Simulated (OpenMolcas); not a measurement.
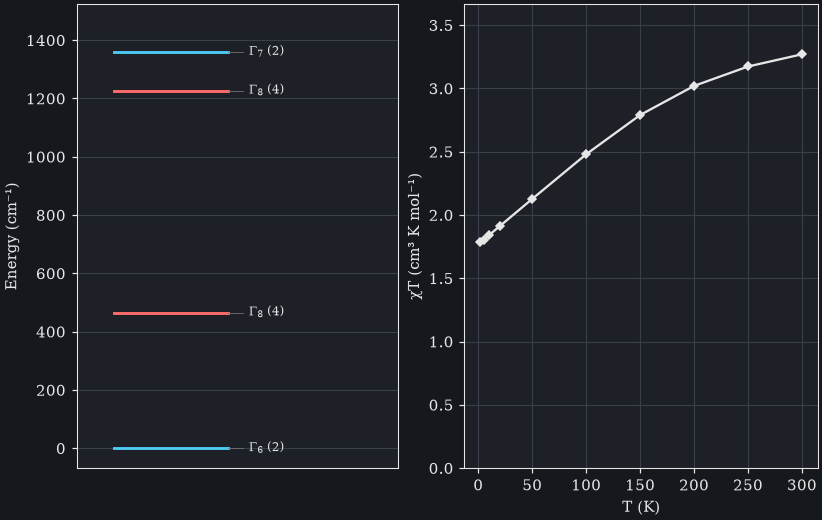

Levels of a 3d ion of charge +3 as a dopant in MgO, a cluster with its 6 nearest O²⁻ at 2.158 Å (octahedron) embedded in model potentials and point charges; the geometry was set, not optimised. Labels give the representation in O, Td, D4 or D3 as the site allows (double group for half-integer spin) where it could be assigned and, in brackets, the degeneracy; spin-free states, where drawn, share the zero of the spin-orbit levels. Computed with OpenMolcas: state-averaged CASSCF, the open shell active, basis ANO-RCC-VDZP on all atoms, DKH2 scalar Hamiltonian, spin-orbit coupling by RASSI with atomic mean-field integrals. Powder susceptibility by Van Vleck's formula.

Q: Which ion is the dopant?

A: Ni³⁺ (3d⁷). The ground level is Γ₆, a Kramers doublet, 100 % from states of spin multiplicity 4. Its principal g values are 4.34, 4.34 and 4.34, isotropic. The next level lies at 466 cm⁻¹ (Γ₈). χT is 1.78 cm³ K mol⁻¹ at 2 K and 3.27 at 300 K, an effective moment of 5.11 μB. The active orbitals hold 79 to 96 % metal character (Löwdin), and the Mulliken charge of the metal is +1.07.

Limits of the model: small active space favours high spin, ground spin may be wrong; covalent bonds, ligand orbitals missing from the active space; the geometry is set by hand, with no relaxation and no charge compensation.

Cost: the OpenMolcas run behind this (19 atoms in its input) took 30 s of wall time on one thread of Arm Neoverse V1. Command: `OMP_NUM_THREADS=1 MOLCAS_MEM=2457 MOLCAS_PROJECT=a pymolcas a.inp > a.log`. The host was shared with other jobs.
